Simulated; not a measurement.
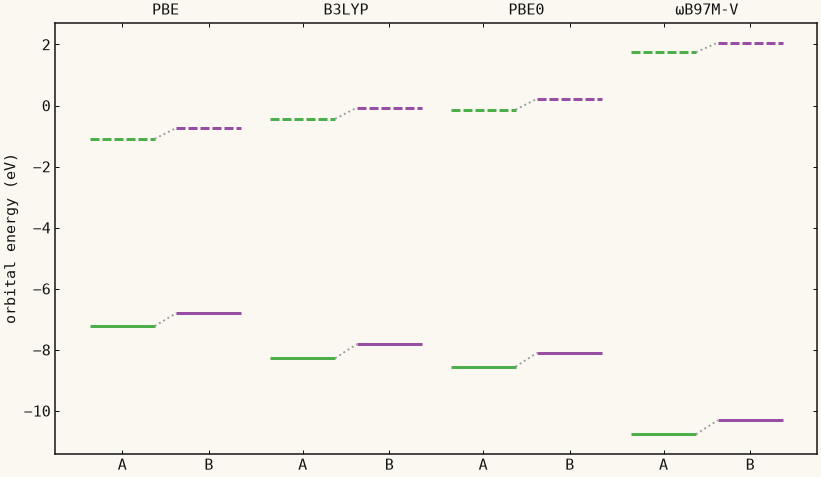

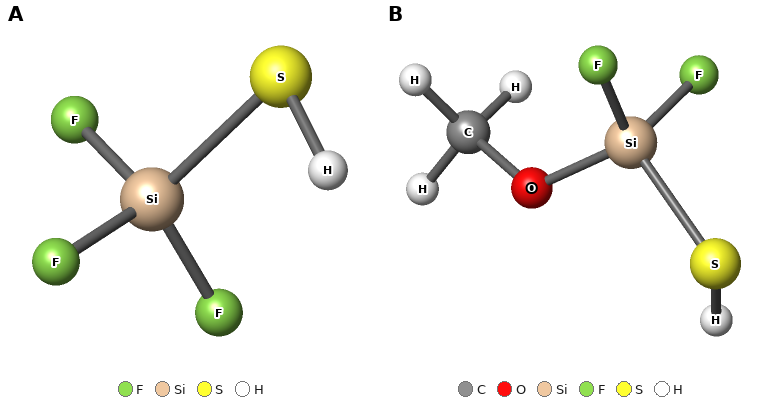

One change: A, SiHSF₃ (SMILES F[Si](F)(F)S), becomes B, CH₄F₂OSSi (SMILES CO[Si](F)(F)S). F on Si is replaced by CH₃O (bound through O). HOMO (solid) and LUMO (dashed) computed in def2-TZVPP at PBE0-D4/def2-TZVP geometries, both minima by their frequencies, gas phase. Empty levels above zero depend strongly on the basis.

Q: What does the change do to HOMO and LUMO?

A: PBE: the HOMO rises by 0.43 eV, the LUMO rises by 0.36 eV, and the separation goes from 6.13 to 6.06 eV. B3LYP: the HOMO rises by 0.46 eV, the LUMO rises by 0.37 eV, and the separation goes from 7.84 to 7.74 eV. PBE0: the HOMO rises by 0.46 eV, the LUMO rises by 0.36 eV, and the separation goes from 8.42 to 8.32 eV. ωB97M-V: the HOMO rises by 0.46 eV, the LUMO rises by 0.31 eV, and the separation goes from 12.51 to 12.37 eV.

Q: Do the functionals agree on the effect?

A: They agree on the direction for both levels; the HOMO shift lies between 0.43 and 0.46 eV and the LUMO shift between 0.31 and 0.37 eV, while the separations themselves differ by up to 6.4 eV between functionals.

Caveats: one conformer of each flexible molecule.
